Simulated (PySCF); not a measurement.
## Electronic structure of AsCl₃GaH₃ (Ga(AsH3)Cl3) in real space

The calculation's input:

```
{"job": {"kind": "uv", "xc": "CAM-B3LYP", "basis": "def2-SVPD", "ip": true, "nstates": 15}, "charge": 0, "multiplicity": 1}
Ga     0.039046    -0.002496    -1.433934
As     0.015769    -0.015805     1.144933
H      0.706537     1.105108     1.876157
H      0.622765    -1.194536     1.860081
H     -1.325746     0.028207     1.828235
Cl     2.164864    -0.005577    -1.797088
Cl    -1.040661     1.831258    -1.776242
Cl    -1.044354    -1.831819    -1.785831
```

Run with:

```sh
OMP_NUM_THREADS=1 python probes_run.py task.json out
```

Geometry: PBE0-D3(BJ)/def2-SVP.

The calculation used PySCF, CAM-B3LYP/def2-SVPD, SCF density, gas phase.

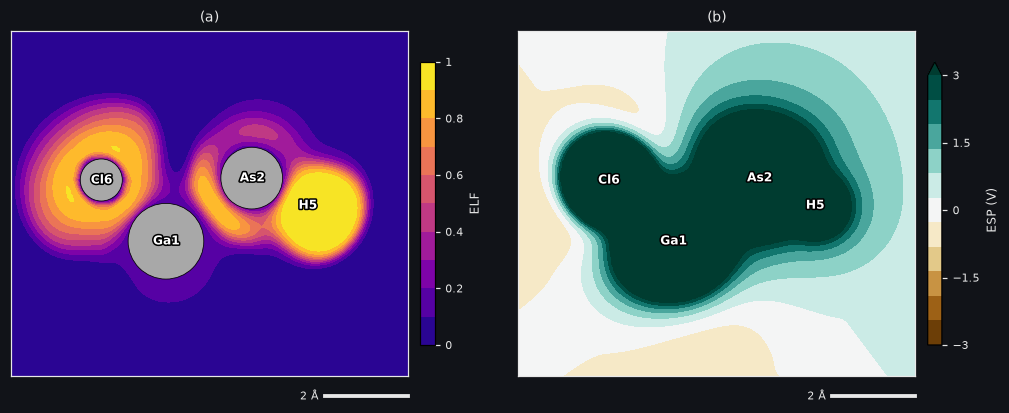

Figure 1. (a) ELF; (b) molecular electrostatic potential on the plane of atoms As2, Ga1 and Cl6. Grey discs cover the atomic cores in the ELF map.

**What does the map show?**

Atoms in the plane: Ga, As, H and Cl. Ga–Cl (2.16 Å): the ELF peaks at about 0.85 in the valence shell of Cl, 0.9 Å from its nucleus, and is about 0.60 at the midpoint. Ga–As (2.58 Å): the ELF peaks at about 0.90 between the atoms; a shared electron pair. As–H (1.51 Å): the ELF climbs to about 1 towards the hydrogen, as it does in any bond to H. The ELF also peaks beside Cl6, away from the bonds: lone-pair regions. In this plane, outside the dense part of the molecule, the potential is most negative (−0.7 V) near Cl6.

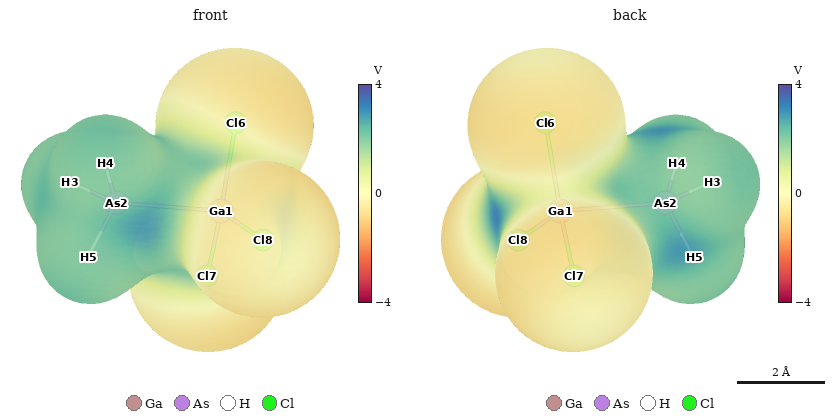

Figure 2. The molecular electrostatic potential painted on the density surface at 0.004 e/bohr³, seen from the front and from behind; red is negative and blue positive.

**Where is the surface potential most negative and most positive?**

The most negative region (about −0.8 V, or −18 kcal/mol for a unit charge) lies over Cl6, Cl7 and Cl8, the most positive (about +3.0 V, or +69 kcal/mol for a unit charge) over Ga1 and As2.

Run time: the TDDFT CAM-B3LYP/def2-SVPD run behind this (8 atoms in its input) took 3.3 min of wall time on one thread of Arm Neoverse V1, with a peak memory of 0.98 GiB. The host was shared with other jobs.
